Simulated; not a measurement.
# B5Ru: a trial structure relaxed, part 2 of 3

Aim: relax a trial structure of B5Ru and see where it ends.

DFT PBE, scalar-relativistic, plane waves, PAW. Earlier steps stand in the parts before.

## 3. A loose first relaxation

Input file input.yaml:

```yaml
crystal:
  lattice:
    - [0.0, 2.92415173, 2.92415173]
    - [2.92415173, 0.0, 2.92415173]
    - [2.92415173, 2.92415173, 0.0]
  atoms:
    - { symbol: B, position: [0.3685915, 0.3685915, 0.3685915] }
    - { symbol: B, position: [0.3685915, 0.3685915, 0.89422549] }
    - { symbol: B, position: [0.3685915, 0.89422549, 0.3685915] }
    - { symbol: B, position: [0.89422549, 0.3685915, 0.3685915] }
    - { symbol: B, position: [0.0, 0.0, 0.0] }
    - { symbol: Ru, position: [0.75, 0.75, 0.75] }
basis:
  ecutwfc: 420
kpoints:
  mp_grid: { grid: [6, 6, 6] }
hamiltonian:
  xc: pbe
scf:
  occupations: { method: gaussian, width: 0.1 }
  lower_state_search: "off"
output:
  forces: true
  stress: true
  eigenvalues: true
relax:
  adjacent_minimum: "off"
  f_tol: 0.04
  max_steps: 70
  cell: { stress_tol: 0.4 }
```

On the command line:

```console
> dft run input.yaml --threads 1 --pin off --max-ram 2560MiB --backend cpu --events-out ev --progress --plain --runs-dir out
```

The log of the run:

```text
Warning: RAYON_NUM_THREADS=1 ignored (pool sized by the plan → 1); use --threads N
Engine: dft, x86_64-unknown-linux-gnu
Pseudopotentials: kind: paw
Pseudopotential: B, paw, valence charge 3, recommended cutoff 420 eV (normal), B.paw
Pseudopotential: Ru, paw, valence charge 16, recommended cutoff 420 eV (normal), Ru.paw
Functional definition: PBE
  parameter kappa = 0.804
  parameter beta = 0.06672455060314922
  exchange = pbe_x(kappa = kappa, mu = beta*pi^2/3)
  correlation = pbe_c(beta = beta)
Crystal: 6 atoms, lattice volume = 50.007 Å³
Basis set: ecut = 420 eV, 941 PW (Γ), exchange–correlation on 60×60×60 points (8 copies of the dense FFT grid, shifted against one another)
Bands: 22, of which v1, the nominal top of the filled ones, is band 16 counted from 1 (15 counted from 0)
Symmetry: 24 space group operations
Space group: F-43m (ITA 216), of the structure as read, at distance tolerance 3.7e-5 Å
k-points: 16 of 216 (time reversal used)
Non-local potential: B, projectors of the file, l = 0: 2, l = 1: 2, l = 2: 1
Non-local potential: Ru, projectors of the file, l = 0: 3, l = 1: 2, l = 2: 2, l = 3: 1
PAW form: soft (Blöchl's): semilocal exchange-correlation on the pseudo side does not see the compensation charge
PAW one-centre angular grid: B, 110 points (default); XC on 64 Gauss nodes
PAW one-centre angular grid: Ru, 590 points (default); XC on 64 Gauss nodes
Initial density: superposition of atomic densities (neutral atoms: chi_scale 0, normalization atom), corrected by the library's trained network
Initial wavefunctions: pseudopotential atomic-orbital guess
Functional: x = pbe(κ = 0.804, μ = 0.2195149727645171), c = pbe(β = 0.06672455060314922)
SCF iter   1: F=—  HF=-6652.363121 eV  |F-HF|=—  |Δ(HF+E_count)|=         —  Δρ=3.90e-2  dr2=1.30e0  ethr=1.77e-3  ⟨swp⟩=4.3  Hψ=1425  notcnv=0
preconditioner: auto → Kerker (q_TF=auto, 2.519 Å⁻¹)  [metal: Δε(μ)=0.071 eV  Ē_g=8.739 eV  σ=0.100 eV  W_gap=0.35  n_scr=14 (ndim 8)  ℏωp=25.2 eV  f_vac=0.000  D(μ)=4.03/eV (n_scr^D=58)]
SCF iter   2: F=—  HF=-6652.229461 eV  |F-HF|=—  |Δ(HF+E_count)|=   1.34e-1  Δρ=1.51e-2  dr2=2.17e-1  ethr=1.77e-3  ⟨swp⟩=2.0  Hψ=536  notcnv=0  defer=15
SCF iter   3: F=—  HF=-6652.202891 eV  |F-HF|=—  |Δ(HF+E_count)|=   2.66e-2  Δρ=2.48e-3  dr2=3.60e-3  ethr=7.01e-4  ⟨swp⟩=2.0  Hψ=413  notcnv=0  defer=18
SCF iter   4: F=—  HF=-6652.202085 eV  |F-HF|=—  |Δ(HF+E_count)|=   8.05e-4  Δρ=3.61e-4  dr2=1.07e-4  ethr=1.16e-5  ⟨swp⟩=2.7  Hψ=588  notcnv=0  defer=18
SCF iter   5: F=—  HF=-6652.202077 eV  |F-HF|=—  |Δ(HF+E_count)|=   8.79e-6  Δρ=6.31e-5  dr2=1.46e-6  ethr=3.46e-7  ⟨swp⟩=2.1  Hψ=428  notcnv=0  defer=18
SCF iter   6: F=—  HF=-6652.202081 eV  |F-HF|=—  |Δ(HF+E_count)|=   4.50e-6  Δρ=9.55e-6  dr2=3.44e-8  ethr=3.23e-10  ⟨swp⟩=7.6  Hψ=1579  notcnv=0
SCF iter   7: F=-6652.202081 eV  HF=-6652.202081 eV  |F-HF|=1.35e-10  |Δ(HF+E_count)|=   2.48e-9  Δρ=1.21e-6  dr2=4.53e-10  ethr=1.11e-10  ⟨swp⟩=2.0  Hψ=996  notcnv=0
SCF 1 converged in 7 iterations: F = -6652.202081 eV  dr2 = 4.53e-10
relax step   1: F+E_penalty+E_count = -6652.20208108 eV  Δ(F+E_penalty+E_count) = +0.000e0 eV  max|allowed force component| = 9.823e-2 eV/Å  Δτ_max = 0.0000 Å  P = -27.546 GPa  Ω = 50.007 Å³  (7 SCF iters, dr2 threshold 1.00e-7 eV, accepted)
Crystal: 6 atoms, lattice volume = 44.466 Å³
Basis set: ecut = 420 eV, 893 PW (Γ), exchange–correlation on 60×60×60 points (8 copies of the dense FFT grid, shifted against one another)
Initial density: handed on by an earlier stage of this run
Initial wavefunctions: those handed on with the density
iter 1 solved again at ethr=2.94e-3 eV; its pass at ethr=3.10e-3 eV (dr2=9.12e-1 eV) is discarded
SCF iter   1: F=—  HF=-6652.922647 eV  |F-HF|=—  |Δ(HF+E_count)|=         —  Δρ=3.30e-2  dr2=9.11e-1  ethr=2.94e-3  ⟨swp⟩=1.0  Hψ=2208  notcnv=0
preconditioner: auto → Kerker (q_TF=auto, 2.569 Å⁻¹)  [metal: Δε(μ)=0.056 eV  Ē_g=9.683 eV  σ=0.100 eV  W_gap=0.30  n_scr=14 (ndim 8)  ℏωp=26.7 eV  f_vac=0.000  D(μ)=4.33/eV (n_scr^D=58)]
SCF iter   2: F=—  HF=-6652.826876 eV  |F-HF|=—  |Δ(HF+E_count)|=   9.58e-2  Δρ=1.48e-2  dr2=2.01e-1  ethr=2.94e-3  ⟨swp⟩=1.7  Hψ=376  notcnv=0
SCF iter   3: F=—  HF=-6652.795470 eV  |F-HF|=—  |Δ(HF+E_count)|=   3.14e-2  Δρ=2.54e-3  dr2=5.10e-3  ethr=6.50e-4  ⟨swp⟩=1.9  Hψ=418  notcnv=0
SCF iter   4: F=—  HF=-6652.794088 eV  |F-HF|=—  |Δ(HF+E_count)|=   1.38e-3  Δρ=3.38e-4  dr2=2.91e-5  ethr=1.64e-5  ⟨swp⟩=2.3  Hψ=629  notcnv=0
SCF iter   5: F=—  HF=-6652.794086 eV  |F-HF|=—  |Δ(HF+E_count)|=   2.14e-6  Δρ=4.59e-5  dr2=1.23e-6  ethr=9.39e-8  ⟨swp⟩=2.4  Hψ=606  notcnv=0
SCF iter   6: F=-6652.794086 eV  HF=-6652.794086 eV  |F-HF|=2.62e-8  |Δ(HF+E_count)|=   1.48e-7  Δρ=9.66e-6  dr2=4.16e-8  ethr=1.94e-9  ⟨swp⟩=6.3  Hψ=1573  notcnv=0
SCF 2 converged in 6 iterations: F = -6652.794086 eV  dr2 = 4.16e-8
relax step   2: F+E_penalty+E_count = -6652.79408608 eV  Δ(F+E_penalty+E_count) = -5.920e-1 eV  max|allowed force component| = 1.232e-1 eV/Å  Δτ_max = 0.0180 Å  P = -2.642 GPa  Ω = 44.466 Å³  energy of the carried Pulay correction = +7.634e-3 eV  (6 SCF iters, dr2 threshold 6.00e-7 eV, accepted)
Crystal: 6 atoms, lattice volume = 43.857 Å³
Basis set: ecut = 420 eV, 869 PW (Γ), exchange–correlation on 60×60×60 points (8 copies of the dense FFT grid, shifted against one another)
iter 1 solved again at ethr=5.47e-5 eV; its pass at ethr=3.10e-3 eV (dr2=1.70e-2 eV) is discarded
SCF iter   1: F=—  HF=-6652.805875 eV  |F-HF|=—  |Δ(HF+E_count)|=         —  Δρ=4.60e-3  dr2=1.64e-2  ethr=5.47e-5  ⟨swp⟩=1.3  Hψ=1871  notcnv=0
preconditioner: auto → Kerker (q_TF=auto, 2.575 Å⁻¹)  [metal: Δε(μ)=0.053 eV  Ē_g=9.840 eV  σ=0.100 eV  W_gap=0.29  n_scr=14 (ndim 8)  ℏωp=26.9 eV  f_vac=0.000  D(μ)=4.14/eV (n_scr^D=58)]
SCF iter   2: F=—  HF=-6652.803819 eV  |F-HF|=—  |Δ(HF+E_count)|=   2.06e-3  Δρ=2.08e-3  dr2=3.54e-3  ethr=5.30e-5  ⟨swp⟩=1.0  Hψ=352  notcnv=0
SCF iter   3: F=—  HF=-6652.803148 eV  |F-HF|=—  |Δ(HF+E_count)|=   6.71e-4  Δρ=3.35e-4  dr2=6.61e-5  ethr=1.14e-5  ⟨swp⟩=1.7  Hψ=399  notcnv=0
SCF iter   4: F=—  HF=-6652.803127 eV  |F-HF|=—  |Δ(HF+E_count)|=   2.05e-5  Δρ=4.59e-5  dr2=5.94e-7  ethr=2.13e-7  ⟨swp⟩=2.4  Hψ=566  notcnv=0
iter 5 did not close the SCF: its close was put off for the readings that it lacked (scf_convergence_deferred on its scf_iter line)
SCF iter   5: F=-6652.803127 eV  HF=-6652.803127 eV  |F-HF|=3.77e-8  |Δ(HF+E_count)|=   4.89e-8  Δρ=7.76e-6  dr2=4.28e-8  ethr=1.92e-9  ⟨swp⟩=2.5  Hψ=594  notcnv=0
SCF iter   6: F=-6652.803127 eV  HF=-6652.803127 eV  |F-HF|=1.06e-9  |Δ(HF+E_count)|=   6.31e-9  Δρ=1.91e-6  dr2=1.56e-9  ethr=1.38e-10  ⟨swp⟩=1.9  Hψ=1010  notcnv=0
SCF 3 converged in 6 iterations: F = -6652.803127 eV  dr2 = 1.56e-9
relax step   3: F+E_penalty+E_count = -6652.80312728 eV  Δ(F+E_penalty+E_count) = -9.041e-3 eV  max|allowed force component| = 8.646e-2 eV/Å  Δτ_max = 0.0075 Å  P = +1.192 GPa  Ω = 43.857 Å³  energy of the carried Pulay correction = +8.529e-3 eV  (6 SCF iters, dr2 threshold 6.00e-7 eV, accepted)
Crystal: 6 atoms, lattice volume = 43.965 Å³
iter 1 solved again at ethr=1.40e-5 eV; its pass at ethr=3.10e-3 eV (dr2=4.34e-3 eV) is discarded
SCF iter   1: F=—  HF=-6652.808815 eV  |F-HF|=—  |Δ(HF+E_count)|=         —  Δρ=2.33e-3  dr2=4.31e-3  ethr=1.40e-5  ⟨swp⟩=1.1  Hψ=1620  notcnv=0
preconditioner: auto → Kerker (q_TF=auto, 2.574 Å⁻¹)  [metal: Δε(μ)=0.055 eV  Ē_g=9.826 eV  σ=0.100 eV  W_gap=0.30  n_scr=14 (ndim 8)  ℏωp=26.9 eV  f_vac=0.000  D(μ)=3.63/eV (n_scr^D=50)]
SCF iter   2: F=—  HF=-6652.807800 eV  |F-HF|=—  |Δ(HF+E_count)|=   1.02e-3  Δρ=1.38e-3  dr2=1.60e-3  ethr=1.39e-5  ⟨swp⟩=1.0  Hψ=352  notcnv=0
SCF iter   3: F=—  HF=-6652.807186 eV  |F-HF|=—  |Δ(HF+E_count)|=   6.14e-4  Δρ=1.16e-4  dr2=4.50e-6  ethr=5.17e-6  ⟨swp⟩=2.0  Hψ=521  notcnv=0
SCF iter   4: F=—  HF=-6652.807183 eV  |F-HF|=—  |Δ(HF+E_count)|=   2.28e-6  Δρ=3.13e-5  dr2=5.47e-7  ethr=1.45e-8  ⟨swp⟩=2.1  Hψ=602  notcnv=0
iter 5 did not close the SCF: its close was put off for the readings that it lacked (scf_convergence_deferred on its scf_iter line)
SCF iter   5: F=-6652.807183 eV  HF=-6652.807183 eV  |F-HF|=5.35e-10  |Δ(HF+E_count)|=   6.47e-8  Δρ=5.82e-6  dr2=7.09e-9  ethr=1.77e-9  ⟨swp⟩=1.4  Hψ=363  notcnv=0
SCF iter   6: F=-6652.807183 eV  HF=-6652.807183 eV  |F-HF|=1.86e-10  |Δ(HF+E_count)|=  1.18e-10  Δρ=1.23e-6  dr2=4.39e-10  ethr=2.29e-11  ⟨swp⟩=1.4  Hψ=1038  notcnv=0
SCF 4 converged in 6 iterations: F = -6652.807183 eV  dr2 = 4.39e-10
relax step   4: F+E_penalty+E_count = -6652.80718329 eV  Δ(F+E_penalty+E_count) = -4.056e-3 eV  max|allowed force component| = 2.686e-2 eV/Å  Δτ_max = 0.0097 Å  P = +0.441 GPa  Ω = 43.965 Å³  energy of the carried Pulay correction = +8.369e-3 eV  (6 SCF iters, dr2 threshold 6.00e-7 eV, accepted)
Crystal: 6 atoms, lattice volume = 44.036 Å³
iter 1 solved again at ethr=3.18e-6 eV; its pass at ethr=3.10e-3 eV (dr2=9.87e-4 eV) is discarded
SCF iter   1: F=—  HF=-6652.807915 eV  |F-HF|=—  |Δ(HF+E_count)|=         —  Δρ=1.11e-3  dr2=9.77e-4  ethr=3.18e-6  ⟨swp⟩=1.0  Hψ=1589  notcnv=0
preconditioner: auto → Kerker (q_TF=auto, 2.573 Å⁻¹)  [metal: Δε(μ)=0.053 eV  Ē_g=9.816 eV  σ=0.100 eV  W_gap=0.29  n_scr=14 (ndim 8)  ℏωp=26.8 eV  f_vac=0.000  D(μ)=3.50/eV (n_scr^D=50)]
SCF iter   2: F=—  HF=-6652.807695 eV  |F-HF|=—  |Δ(HF+E_count)|=   2.20e-4  Δρ=6.57e-4  dr2=3.63e-4  ethr=3.15e-6  ⟨swp⟩=1.0  Hψ=352  notcnv=0
SCF iter   3: F=—  HF=-6652.807556 eV  |F-HF|=—  |Δ(HF+E_count)|=   1.38e-4  Δρ=5.74e-5  dr2=9.80e-7  ethr=1.17e-6  ⟨swp⟩=2.0  Hψ=519  notcnv=0
iter 4 did not close the SCF: its close was put off for the readings that it lacked (scf_convergence_deferred on its scf_iter line)
SCF iter   4: F=-6652.807556 eV  HF=-6652.807556 eV  |F-HF|=1.26e-7  |Δ(HF+E_count)|=   2.11e-8  Δρ=1.65e-5  dr2=1.47e-7  ethr=3.16e-9  ⟨swp⟩=2.1  Hψ=604  notcnv=0
iter 5 did not close the SCF: its close was put off for the readings that it lacked (scf_convergence_deferred on its scf_iter line)
SCF iter   5: F=-6652.807556 eV  HF=-6652.807556 eV  |F-HF|=3.06e-9  |Δ(HF+E_count)|=   1.82e-8  Δρ=4.32e-6  dr2=5.92e-9  ethr=4.75e-10  ⟨swp⟩=2.2  Hψ=417  notcnv=0
SCF iter   6: F=-6652.807556 eV  HF=-6652.807556 eV  |F-HF|=5.46e-11  |Δ(HF+E_count)|=  7.41e-10  Δρ=9.21e-7  dr2=2.00e-10  ethr=1.91e-11  ⟨swp⟩=1.5  Hψ=1056  notcnv=0
SCF 5 converged in 6 iterations: F = -6652.807556 eV  dr2 = 2.00e-10
relax step   5: F+E_penalty+E_count = -6652.80755643 eV  Δ(F+E_penalty+E_count) = -3.731e-4 eV  max|allowed force component| = 2.172e-3 eV/Å  Δτ_max = 0.0047 Å  P = -0.016 GPa  Ω = 44.036 Å³  energy of the carried Pulay correction = +8.265e-3 eV  (6 SCF iters, dr2 threshold 4.85e-7 eV, accepted)
Basis set: ecut = 420 eV, 869 PW (Γ), exchange–correlation on 54×54×54 points (8 copies of the dense FFT grid, shifted against one another)
Initial wavefunctions: pseudopotential atomic-orbital guess (no wavefunctions were taken with the density)
iter 1 solved again at ethr=6.92e-8 eV; its pass at ethr=3.10e-3 eV (dr2=2.14e-5 eV) is discarded
SCF iter   1: F=—  HF=-6652.801779 eV  |F-HF|=—  |Δ(HF+E_count)|=         —  Δρ=3.42e-4  dr2=7.02e-6  ethr=6.92e-8  ⟨swp⟩=3.0  Hψ=2441  notcnv=0
preconditioner: auto → Kerker (q_TF=auto, 2.573 Å⁻¹)  [metal: Δε(μ)=0.052 eV  Ē_g=9.816 eV  σ=0.100 eV  W_gap=0.29  n_scr=14 (ndim 8)  ℏωp=26.8 eV  f_vac=0.000  D(μ)=3.54/eV (n_scr^D=50)]
SCF iter   2: F=—  HF=-6652.801805 eV  |F-HF|=—  |Δ(HF+E_count)|=   2.56e-5  Δρ=1.80e-4  dr2=1.72e-6  ethr=2.26e-8  ⟨swp⟩=1.8  Hψ=543  notcnv=0
SCF iter   3: F=—  HF=-6652.801809 eV  |F-HF|=—  |Δ(HF+E_count)|=   4.27e-6  Δρ=1.85e-5  dr2=4.30e-8  ethr=5.55e-9  ⟨swp⟩=2.4  Hψ=600  notcnv=0
iter 4 did not close the SCF: its close was put off for the readings that it lacked (scf_convergence_deferred on its scf_iter line)
SCF iter   4: F=-6652.801809 eV  HF=-6652.801809 eV  |F-HF|=2.52e-10  |Δ(HF+E_count)|=   4.28e-8  Δρ=1.42e-6  dr2=6.58e-10  ethr=1.39e-10  ⟨swp⟩=2.2  Hψ=583  notcnv=0
iter 5 did not close the SCF: its close was put off for the readings that it lacked (scf_convergence_deferred on its scf_iter line)
SCF iter   5: F=-6652.801809 eV  HF=-6652.801809 eV  |F-HF|=1.36e-11  |Δ(HF+E_count)|=  1.49e-10  Δρ=1.62e-7  dr2=1.64e-11  ethr=2.12e-12  ⟨swp⟩=2.1  Hψ=586  notcnv=0
SCF iter   6: F=-6652.801809 eV  HF=-6652.801809 eV  |F-HF|=3.64e-12  |Δ(HF+E_count)|=    0.00e0  Δρ=2.84e-8  dr2=4.70e-13  ethr=1.00e-12  ⟨swp⟩=1.9  Hψ=792  notcnv=0
SCF 6 converged in 6 iterations: F = -6652.801809 eV  dr2 = 4.70e-13
relax step   6: F+E_penalty+E_count = -6652.80180914 eV  Δ(F+E_penalty+E_count) = +5.747e-3 eV  max|allowed force component| = 1.388e-3 eV/Å  Δτ_max = 0.0000 Å  P = -0.136 GPa  Ω = 44.036 Å³  stress off target by 1.36e-1 GPa  SCF on the basis re-selected at this cell (its energy is not comparable with the rows above)  (6 SCF iters)
basis re-selected at this cell: Δ(F+E_penalty+E_count) = +5.747e-3 eV, ΔP = -0.120 GPa vs the last step (what re-selecting the basis moved, of the pressure what is left beyond the Pulay correction that the steps carried, after the strain that the cell walked since its last selection, with what the two solves' SCF thresholds leave and, on support functions, any second-order correction that the steps lacked; it is no measure of the basis error at this ecutwfc). The dense FFT grid was sized anew with the basis: this SCF ran on 27×27×27 points, the steps before it on 30×30×30, so part of this shift can come from that change (see relax.cell in the input reference). This SCF's stress stands 1.36e-1 GPa from its target on what of the cell is left free (relax.cell.stress_tol is 4.00e-1 GPa) and its largest allowed force component is 1.39e-3 eV/Å (relax.f_tol is 4.00e-2 eV/Å): within both
SCF converged after 6 iterations
Free energy (F): -6652.801809 eV
Harris-Foulkes:  -6652.801809 eV  (|F-HF|=3.64e-12)
Internal energy: -6652.784116 eV  (E = F + TS)
E sigma→0 (E₀):  -6652.792962 eV
Entropy (-TS):   -0.017693 eV (-2.949 meV/atom)
Fermi energy:    17.928314 eV
--- Per-component energies (eV) ---
  E_band       = -30.861527
  E_kinetic    = 752.974544
  E_local      = -1799.601024  (includes V_loc(G=0)·N_el)
  E_nonlocal   = 401.156445
  E_hartree    = 640.074907
  E_xc         = -351.928236
  E_vxc        = -431.336983  (∫ρ·V_xc dr)
  E_paw        = -3852.917967  (= ΣΔE_a)
  E_vpaw       = -234.204183  (= ΣTr[D̂ρ^β])
  E_aug_tail   = -0.000169  (compensation charges beyond the density's cutoff)
  E_ewald      = -2442.542616
  E_smearing   = -0.017693  (= −TS)
  E_closure    = -0.000000  (closes the sum)
  Σ components = -6652.801809   (vs F -6652.801809, Δ=0.00e0)
--- Forces (eV/Å), atoms counted from 1 ---
  atom   1  B     -0.00138764    -0.00138764    -0.00138764
  atom   2  B      0.00138764     0.00138764    -0.00138764
  atom   3  B      0.00138764    -0.00138764     0.00138764
  atom   4  B     -0.00138764     0.00138764     0.00138764
  atom   5  B     -0.00000000     0.00000000     0.00000000
  atom   6  Ru    -0.00000000     0.00000000     0.00000000
  max |Σ_I F_I| component: 5.48e-16 eV/Å
--- Stress (GPa, compression-positive) ---
       -0.136159      -0.000000      -0.000000
       -0.000000      -0.136159      -0.000000
       -0.000000      -0.000000      -0.136159
  P = ⅓ Tr σ = -0.1362 GPa (-1.362 kbar)
--- Band table (eV; the first three rows and the last of 16) ---
  k-point 0: bands = ["-56.6159", "-26.6959", "-26.6959", "-26.6959", "0.4191", "8.2315", "8.9541", "8.9541", "8.9541", "10.8757", "10.8757", "13.4919", "13.4919", "13.4919", "13.9719", "18.8143", "18.8143", "18.8143", "19.7174", "19.7174", "19.7174", "21.0206"]
  k-point 1: bands = ["-56.6157", "-26.7017", "-26.6970", "-26.6970", "0.7631", "7.1806", "8.8006", "9.0155", "9.0155", "10.6818", "10.6818", "13.7204", "14.0201", "14.0201", "14.9139", "17.8277", "17.8277", "17.9906", "19.9766", "19.9766", "20.8865", "21.8569"]
  k-point 2: bands = ["-56.6153", "-26.7131", "-26.6990", "-26.6990", "1.7437", "5.2773", "8.5538", "8.9182", "8.9182", "11.0182", "11.0182", "13.3662", "13.9471", "13.9471", "16.1105", "17.6632", "17.6632", "19.9686", "20.1607", "20.1607", "21.0091", "22.9640"]
  k-point 15: bands = ["-56.6148", "-26.7150", "-26.7086", "-26.7055", "3.7170", "4.4723", "6.0629", "7.3027", "10.0151", "11.5772", "12.3372", "12.6587", "13.5626", "14.1235", "16.1915", "18.6515", "19.1430", "19.1587", "20.1309", "21.5083", "22.3251", "22.9451"]
--- Relaxed structure (5 steps of the walk, 5 accepted, 1 SCFs on fresh bases) ---
  F+E_penalty+E_count = -6652.80180914 eV   max|allowed force component| = 1.388e-3 eV/Å   (the final SCF, on the basis selected at the relaxed cell)
  cell:  # Å, volume = 44.0361 Å³
    - [-5.310597285851484e-34, 2.802805101407701, 2.802805101407701]
    - [2.802805101407701, -1.6078425484232422e-33, 2.802805101407701]
    - [2.802805101407701, 2.802805101407701, -4.518300270588617e-34]
  atoms:
    - { symbol: B, position: [0.372541732908501, 0.372541732908501, 0.372541732908501] }
    - { symbol: B, position: [0.372541732908501, 0.372541732908501, 0.882374801274497] }
    - { symbol: B, position: [0.372541732908501, 0.882374801274497, 0.372541732908501] }
    - { symbol: B, position: [0.882374801274497, 0.372541732908501, 0.372541732908501] }
    - { symbol: B, position: [2.5590921093522048e-17, 2.5442611118856615e-17, 2.5343737802412975e-17] }
    - { symbol: Ru, position: [0.75, 0.75, 0.75] }
```

Run time: 13 s. Hardware: 1 thread of Intel Xeon at 2.70GHz, shared host; peak memory 0.35 GiB.

Step by step:

```
step  energy from step 1 (eV/cell)  largest force component (eV/Å)  pressure (GPa)  volume (Å³)
   1                        0.0000                          0.0982          -27.55        50.01
   2                       -0.5920                          0.1232           -2.64        44.47
   3                       -0.6010                          0.0865            1.19        43.86
   4                       -0.6051                          0.0269            0.44        43.97
   5                       -0.6055                          0.0022           -0.02        44.04
   6                       -0.5997                          0.0014           -0.14        44.04
```

Step 1 is the start. Step 6 repeats the geometry before it on a plane-wave basis chosen anew for that cell, so its energy need not be comparable with the rows above.

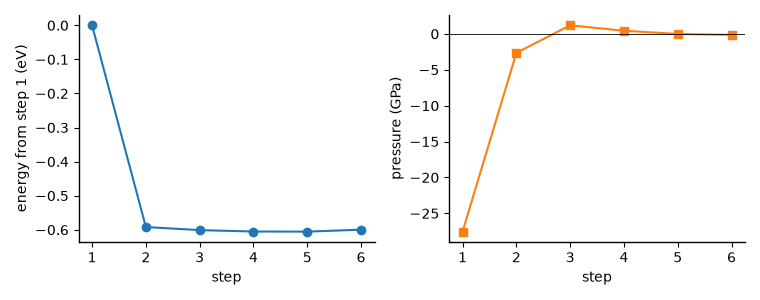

Energy and pressure along the relaxation.

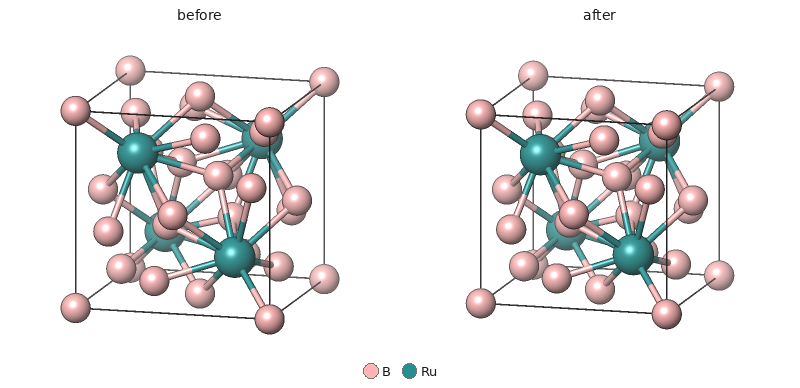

The structure before (left) and after (right) the relaxation, drawn at the same scale.

Lengths and angles in the start's conventional setting:

|  | before | after | change |
| --- | --- | --- | --- |
| a (Å) | 5.848 | 5.606 | -4.1 % |
| b (Å) | 5.848 | 5.606 | -4.1 % |
| c (Å) | 5.848 | 5.606 | -4.1 % |
| volume (Å³/atom) | 8.33 | 7.34 | -11.9 % |
| shortest distance (Å) | 1.962 | 1.943 | -1.0 % |
| space group (0.01 Å) | F-43m | F-43m | same |

Forces and stress were held to the start's 24 operations: a distortion of lower symmetry was not tested.

## 4. Spin check on a coarse mesh

Input file input.yaml:

```yaml
crystal:
  lattice:
    - [0.0, 2.8028051014, 2.8028051014]
    - [2.8028051014, 0.0, 2.8028051014]
    - [2.8028051014, 2.8028051014, 0.0]
  atoms:
    - { symbol: B, position: [0.6274582671, 0.1176251987, 0.6274582671] }
    - { symbol: B, position: [0.6274582671, 0.6274582671, 0.6274582671] }
    - { symbol: B, position: [0.1176251987, 0.6274582671, 0.6274582671] }
    - { symbol: B, position: [0.6274582671, 0.6274582671, 0.1176251987] }
    - { symbol: B, position: [0.0, 0.0, 0.0] }
    - { symbol: Ru, position: [0.25, 0.25, 0.25], spin: 1.0 }
basis:
  ecutwfc: 420
kpoints:
  mp_grid: { grid: [6, 6, 6] }
hamiltonian:
  xc: pbe
scf:
  occupations: { method: gaussian, width: 0.1 }
  lower_state_search: "off"
output:
  forces: true
  stress: true
  eigenvalues: true
  populations: true
magnetization:
  spin_polarized: true
```

On the command line:

```console
> dft run input.yaml --threads 1 --pin off --max-ram 2560MiB --backend cpu --events-out ev --progress --plain --runs-dir out
```

The log of the run, cut to the lines that bear on the results:

```text
[...]
SCF converged after 15 iterations
Magnetization: -0.0000 μB (15.5000 up, 15.5000 down)
Absolute magnetization: 0.0000 μB (∫|ρ↑−ρ↓|, with the PAW one-centre terms)
Spin contamination: 0.0000 ħ² per cell (⟨S²⟩ above its minimum at these occupations)
[...]
        0.000000      -0.000000      -0.136166
  P = ⅓ Tr σ = -0.1362 GPa (-1.362 kbar)
--- Band table (eV; the first three rows and the last of 32) ---
[... band rows left out ...]
[...]
--- Löwdin populations: 6 sites ---
  site symbol       q [e]    m [muB]
     0      B      3.0890    -0.0000
     1      B      3.0890    -0.0000
     2      B      3.0890    -0.0000
     3      B      3.0890    -0.0000
     4      B      3.1121     0.0000
     5     Ru     15.3926    -0.0000
  spilling = 0.004500 (of n_electrons = 31.000000)
```

It took 7.5 s on 1 thread of Intel Xeon at 2.70GHz, shared host; peak memory 0.34 GiB.

Per atom:

| atom | Löwdin electrons |
| --- | --- |
| B1 | 3.09 |
| B2 | 3.09 |
| B3 | 3.09 |
| B4 | 3.09 |
| B5 | 3.11 |
| Ru6 | 15.39 |

The same cell is solved with trial moments on Ru. The largest site moment that stays is 0.00 μB and the cell's total 0.00 μB. The workflow keeps spin only above 0.25 μB on a site, so the next run goes without spin.

[end of part 2 of 3]
